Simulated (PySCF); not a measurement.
# SnH4 (SMILES [SnH4]) at wB97M-V/def2-SVPD (core potential)

Aim: the vertical singlet–triplet gap of SnH4 at wB97M-V/def2-SVPD (core potential), from 2 runs. 

The results are computed with PySCF 2.14.0.

6 further runs of the same task are left out: 6 set aside as unsound or not needed.

## (1) The molecule

The species is SnH4 (5 atoms), meant as a singlet with charge 0. SMILES: `[SnH4]`. Geometry: relaxed at PBE0-D4/def2-TZVP.

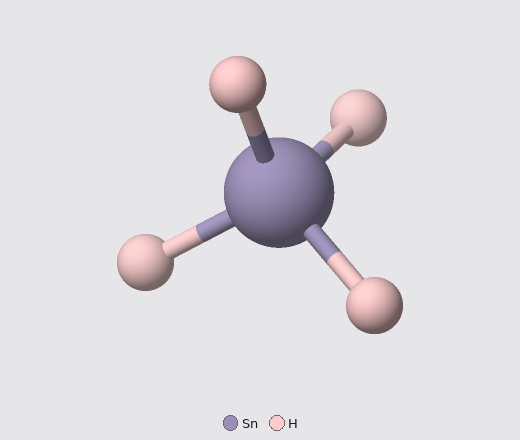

Viewed from a chosen angle; tin purple, hydrogen pink.

## (2) A single-point energy at wB97M-V/def2-SVPD (core potential)

Contents of geometry.xyz:

```xyz
5
H4Sn
Sn     0.000030     0.000010     0.000040
H      0.823920    -0.853480     1.222940
H     -1.563610     0.403420     0.543140
H     -0.116810    -0.974610    -1.392490
H      0.856470     1.424640    -0.373640
```

Contents of job.py:

```python
from pyscf import gto, dft

mol = gto.Mole()
mol.atom = 'geometry.xyz'
mol.ecp = {'Sn': 'def2-svp'}
mol.basis = 'def2-svpd'
mol.verbose = 3
mol.max_memory = 1860
mol.build()

calc0 = dft.RKS(mol)
calc0.xc = 'wb97m-v'
calc0.nlcgrids.level = 1
calc0.grids.level = 5
calc0.conv_tol = 1e-10
calc0.kernel()
if not calc0.converged:
    calc0 = calc0.newton().run(calc0.mo_coeff, calc0.mo_occ)

energy = calc0.e_tot
print('Final energy', energy)
```

On the command line:

```
$ OMP_NUM_THREADS=1 python job.py
```

The log of the run:

```text
converged SCF energy = -216.585009291941
Final energy -216.5850092919405
```

It took 22 s on 1 thread of Arm Neoverse V2, shared host; peak memory 0.34 GiB.

## (3) The triplet at the same level

geometry.xyz, as its differences from that of step 2:

```diff
@@ -1,3 +1,3 @@
 5
-H4Sn
+
 Sn     0.000030     0.000010     0.000040
```

Contents of run.py:

```python
from pyscf import gto, dft

mol = gto.M(
    atom='geometry.xyz',
    verbose=3,
    basis='def2-svpd',
    spin=2,
    ecp={'Sn': 'def2-svp'},
    max_memory=1860,
)

mf = dft.UKS(mol, xc='wb97m-v')
mf.grids.level = 5
mf.conv_tol = 1e-10
mf.nlcgrids.level = 1
mf.kernel()
if not mf.converged:
    mf = mf.newton().run(mf.mo_coeff, mf.mo_occ)

e_tot = mf.e_tot
print('E = %.10f Eh' % e_tot)
```

On the command line:

```
$ OMP_NUM_THREADS=1 python run.py
```

The log of the run:

```text
WARN: HOMO -0.464867306946679 >= LUMO -0.924448010618252

WARN: HOMO -0.00418324423039795 >= LUMO -0.0897416250806744

WARN: HOMO -0.118772196087238 >= LUMO -0.212884202372218

WARN: HOMO -0.138939384663598 >= LUMO -0.224063696064121

WARN: HOMO -0.138381491212534 >= LUMO -0.222576787223969

WARN: HOMO -0.138763585386354 >= LUMO -0.222257476015201

WARN: HOMO -0.138846538670316 >= LUMO -0.222047765833337

WARN: HOMO -0.138851301885731 >= LUMO -0.221997496867354

WARN: HOMO -0.138921428546734 >= LUMO -0.222084942970204

WARN: HOMO -0.138831446878963 >= LUMO -0.221937774745116

WARN: HOMO -0.138406988011614 >= LUMO -0.222147041697193

WARN: HOMO -0.138536835828232 >= LUMO -0.222127281455531

WARN: HOMO -0.13862850272489 >= LUMO -0.222171281573635

WARN: HOMO -0.138597473695068 >= LUMO -0.222188345231165

WARN: HOMO -0.138586670065918 >= LUMO -0.222209643978995

WARN: HOMO -0.138598646276995 >= LUMO -0.222202047092794

WARN: HOMO -0.138594567812853 >= LUMO -0.222206313405023

WARN: HOMO -0.138594736141736 >= LUMO -0.222205054454556

WARN: HOMO -0.138593708163263 >= LUMO -0.222211202685062

WARN: HOMO -0.13859326817122 >= LUMO -0.222210535299434

WARN: HOMO -0.138593208038853 >= LUMO -0.222207828197694

WARN: HOMO -0.13859389239752 >= LUMO -0.222205722917979

WARN: HOMO -0.138593496140108 >= LUMO -0.222206733403098

WARN: HOMO -0.13859347433154 >= LUMO -0.222209082632605

WARN: HOMO -0.138593479743029 >= LUMO -0.222208911481507

WARN: HOMO -0.138593587541266 >= LUMO -0.222209589475209

WARN: HOMO -0.138593768885089 >= LUMO -0.222208620785201

WARN: HOMO -0.138593733732547 >= LUMO -0.22220772969977

WARN: HOMO -0.138593711978936 >= LUMO -0.22220771134348

converged SCF energy = -216.300507424497  <S^2> = 2.0198877  2S+1 = 3.0132293
E = -216.3005074245 Eh
```

It took 85 s on 1 thread of Arm Neoverse V2, shared host; peak memory 0.39 GiB.

## (4) Summary of results

Level: wB97M-V/def2-SVPD (core potential).

| quantity | value |
| --- | --- |
| singlet: total energy | -216.58501 Eh |
| singlet: dipole moment | 0.00 D |
| singlet: HOMO energy | -11.34 eV |
| singlet: LUMO energy | 0.93 eV |
| singlet: HOMO–LUMO gap | 12.28 eV |
| triplet: total energy | -216.30051 Eh |
| triplet: dipole moment | 0.00 D |
| triplet: HOMO energy (highest over α and β) | -3.77 eV |
| triplet: ⟨S²⟩ | 2.020 |
| vertical energy of the triplet above the singlet | 7.742 eV |

What this shows: At this shape the triplet lies 7.74 eV (747 kJ/mol) above the singlet. Mulliken charges (singlet) run from -0.23 on Sn1 to +0.06 on H2; in a basis this large or diffuse they mean little. Mulliken charges (triplet) run from -0.24 on Sn1 to +0.06 on H2; in a basis this large or diffuse they mean little.
